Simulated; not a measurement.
## Single-point calculation, with input and output: C$_{3}$H$_{10}$MoN$_{2}$O$_{2}$

- system: C$_{3}$H$_{10}$MoN$_{2}$O$_{2}$, SMILES C[N]=[Mo](=[O])([OH])[N](C)C
- method: RKS PBEsol-d3bjatm/def2-SVPD

The geometry comes from this level: PBE0-D4/def2-TZVP.

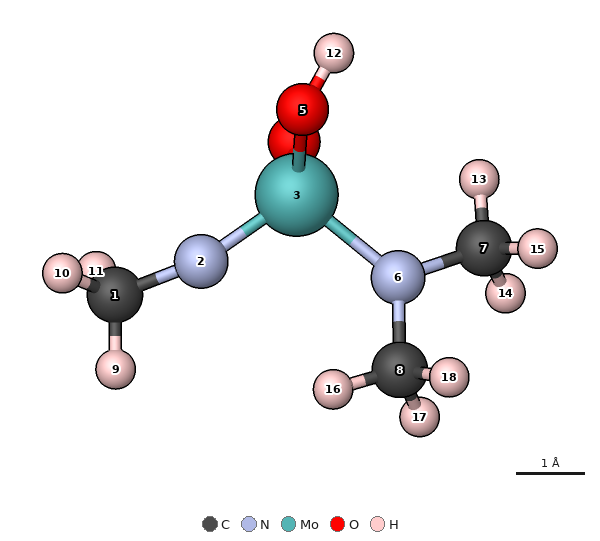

The input geometry (ball-and-stick view, seen on its broad side; atoms are numbered from 1 in the order of the input). Sticks mark near contacts. Bond lengths as drawn: C–H 1.09 to 1.10 Å, C–N 1.42 to 1.45 Å, H–O 0.96 Å, Mo–N 1.73 to 1.93 Å and Mo–O 1.69 to 1.91 Å.

### Input file
```yaml
crystal:
  periodic: [true, true, true]
  atoms:
    - {symbol: C, position_ang: [0.162659, -1.968294, 2.397891]}
    - {symbol: N, position_ang: [0.502497, -0.963964, 1.453590]}
    - {symbol: Mo, position_ang: [0.354791, 0.644849, 0.829081]}
    - {symbol: O, position_ang: [-0.790092, 1.556548, 1.677847]}
    - {symbol: O, position_ang: [2.087383, 1.442516, 0.913163]}
    - {symbol: N, position_ang: [-0.222339, 0.434636, -0.996850]}
    - {symbol: C, position_ang: [-0.797276, 1.574270, -1.676760]}
    - {symbol: C, position_ang: [-0.212715, -0.761636, -1.801797]}
    - {symbol: H, position_ang: [-0.196637, -2.862506, 1.876267]}
    - {symbol: H, position_ang: [1.047300, -2.258173, 2.975223]}
    - {symbol: H, position_ang: [-0.617468, -1.636309, 3.092168]}
    - {symbol: H, position_ang: [2.144637, 2.399973, 0.964934]}
    - {symbol: H, position_ang: [-0.837322, 2.446702, -1.020848]}
    - {symbol: H, position_ang: [-1.822860, 1.357155, -2.003455]}
    - {symbol: H, position_ang: [-0.207176, 1.842059, -2.562788]}
    - {symbol: H, position_ang: [0.197130, -1.595901, -1.235454]}
    - {symbol: H, position_ang: [-1.229589, -1.019866, -2.128234]}
    - {symbol: H, position_ang: [0.399576, -0.620858, -2.702277]}
basis:
  gaussian: {orbitals: def2-SVPD, final_grid: {core_spheres: 20, valence_spheres: 16, degree: 47}}
hamiltonian: {xc: {name: PBEsol}, dispersion: d3bjatm}
```

Hardware: 4 CPU threads, shared host.

Command:
```bash
dft run in.yaml --threads 4 --pin off --events-out ev --progress --plain --max-ram 66560MiB --backend cpu
```

### What the program printed
```
Error: YAML parse error: error: line 2 column 3: crystal: missing field `lattice` (a structure is typed as `lattice` and `atoms`, a molecule's as `atoms` in Å alone, or read from a run's directory, `checkpoint`)
 --> <input>:2:3
  |
1 | crystal:
2 |   periodic: [true, true, true]
  |   ^ crystal: missing field `lattice` (a structure is typed as `lattice` and `atoms`, a molecule's as `atoms` in Å alone, or read from a run's directory, `checkpoint`)
3 |   atoms:
4 |     - {symbol: C, position_ang: [0.162659, -1.968294, 2.397891]}
  |
```

### What the run reported

- outcome: refused by the program

### What went wrong

This input holds a deliberate fault: periodic. The program refused the input: “YAML parse error: error: line 2 column 3: crystal: missing field `lattice` (a structure is typed as `lattice` and `atoms`, a molecule's as `atoms` in Å alone, or read from a run's directory, `checkpoint`) --> <input>:2:3 | 1 | crystal: 2 | periodic: [true, true, true] | ^ crystal: missing field `lattice` (a structure …”

The run behind this (18 atoms in its input) lasted 0.05 s of wall time on 4 threads of AMD EPYC 7R13. The machine was shared with other jobs. The program was a development build.
